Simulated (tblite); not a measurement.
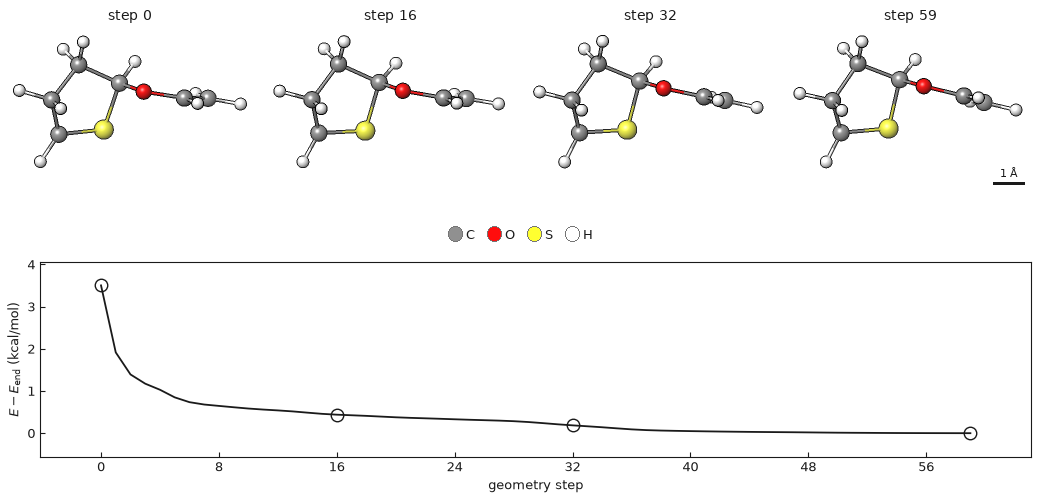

Frames of a relaxation of C$_{6}$H$_{9}$OS (multiplicity 2), marked on the history of the run. A ball-and-stick model, seen at a tilt.

These are results of GFN2-xTB geometry optimisation, gas phase in tblite, not measurements. 

**What happens along the run?**

An H atom moves most after the best rigid fit: 0.31 Å. Largest moves by element: H 0.31 Å, C 0.19 Å, S 0.18 Å, O 0.18 Å. Some distances before and after: C–O 1.450 → 1.391 Å, C–S 1.823 → 1.855 Å, C–S 1.734 → 1.715 Å, C–C 1.338 → 1.322 Å. Among the angles between lasting bonds that change: S–C–H 112.7° → 107.2°, S–C–H 122.6° → 118.0°, C–C–H 109.5° → 113.2°. Over 59 geometry steps the energy falls by 3.50 kcal/mol. From step 0 to 16: S and H atoms move most (0.09 Å), energy −3.06 kcal/mol. From step 16 to 32: H atoms move most (0.14 Å), energy −0.25 kcal/mol. From step 32 to 59: an H atom moves most (0.14 Å), energy −0.19 kcal/mol.

Cost: the GFN2-xTB geometry optimisation behind this (17 atoms in its input) took 0.32 s on one thread of Arm Neoverse V2, with a peak memory of 0.18 GiB. The host was shared with other jobs, which can slow a run.
